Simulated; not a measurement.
**C2H6GaN (Ga(NCMe)H3) (charge +1, doublet): density, localisation and related maps**

The calculation's input:

```
crystal:
  periodic: [false, false, false]
  atoms:
    - {symbol: Ga, position_ang: [-0.295813, 0.003574, -2.310899]}
    - {symbol: N, position_ang: [-0.129452, 0.002597, -0.327848]}
    - {symbol: C, position_ang: [-0.070422, 0.000717, 0.830338]}
    - {symbol: C, position_ang: [-0.000004, -0.002044, 2.264469]}
    - {symbol: H, position_ang: [-1.020877, -0.037321, 2.678675]}
    - {symbol: H, position_ang: [0.502782, 0.914072, 2.613342]}
    - {symbol: H, position_ang: [0.561737, -0.885962, 2.606503]}
    - {symbol: H, position_ang: [1.427649, -0.001390, -2.942163]}
    - {symbol: H, position_ang: [-0.491475, 1.485335, -2.706170]}
    - {symbol: H, position_ang: [-0.484116, -1.479580, -2.706247]}
basis:
  gaussian: {orbitals: def2-TZVP, initial_orbitals: start.molden}
total_charge: 1
magnetization: {spin_polarized: true, initial_magnetization: 1}
hamiltonian: {xc: pbe0, dispersion: d4}
scf: {omitted_lower_state_checks: [starts]}
output: {orbitals: {seedname: orbitals}}
```

Command:

```sh
dft run in.yaml --threads 4 --pin off --events-out ev --progress --plain --max-ram 3916MiB
```

Geometry: r2SCAN-D4/def2-SVP.

These are results of an electronic-structure code, UKS PBE0-D4/def2-TZVP, not measurements.

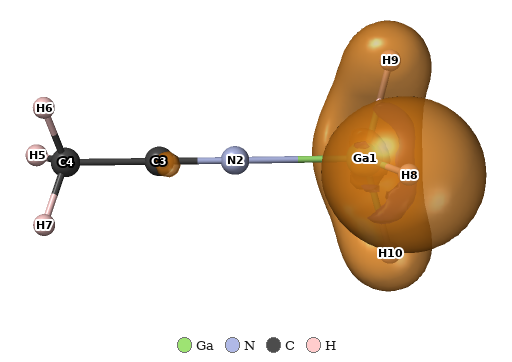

Figure 1. Isosurfaces of the spin density (α minus β) at +0.015 (orange) and −0.015 e/Å³ (purple), seen across its widest extent.

> Where is the unpaired spin?

The unpaired spin (1 electron) lies mostly on H8 (about 0.6) and Ga1 (about 0.3), in electrons by Hirshfeld's partition.

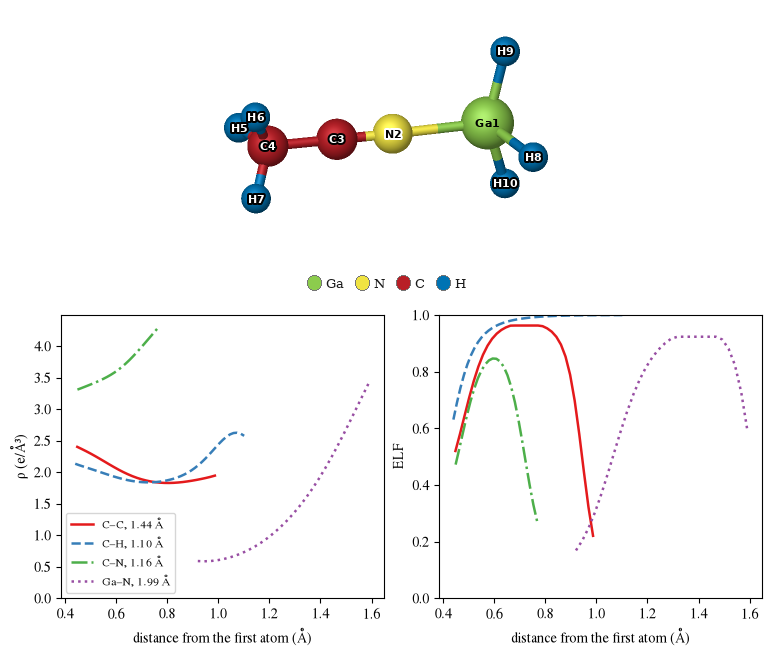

Figure 2. Electron density and electron localisation function along straight lines between neighbouring atoms. The curves leave out the atomic cores. The structure is drawn too.

> Compare the contacts.

C–C (1.44 Å): the density is about 1.9 e/Å³ at the midpoint; the ELF peaks at about 0.95 between the atoms: a covalent bond.
C–H (1.10 Å): ρ is about 2 e/Å³ halfway; the ELF climbs to about 1 towards the hydrogen, as it does in any bond to H; an ordinary covalent bond to hydrogen.
C–N (1.16 Å): ρ is about 3.5 e/Å³ halfway; the ELF peaks at about 0.85 between the atoms; a multiple bond.
Ga–N (1.99 Å): ρ at the midpoint is about 0.6 e/Å³; the ELF peaks at about 0.90 in the valence shell of N, 0.7 Å from its nucleus, and is about 0.30 at the midpoint.

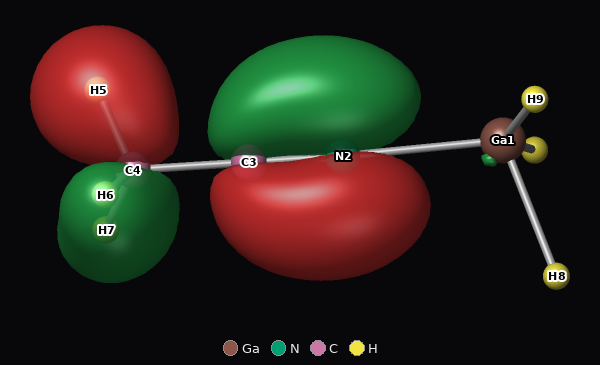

Figure 3. The HOMO−1 (β) at ±0.1 Å⁻³ᐟ² (green and red are the two phases), seen from one side.

> What is the character of this orbital?

It lies mainly on N2 (about 45 %), C3 (about 20 %), C4 (about 15 %) and H5 (about 10 %). Its energy is −15.66 eV.

Cost: the PBE0-D4/def2-TZVP single point behind this (10 atoms in its input) needed 2.7 s of wall time on 4 threads of AMD EPYC 7B13. The host was shared with other jobs. The program was a development build.
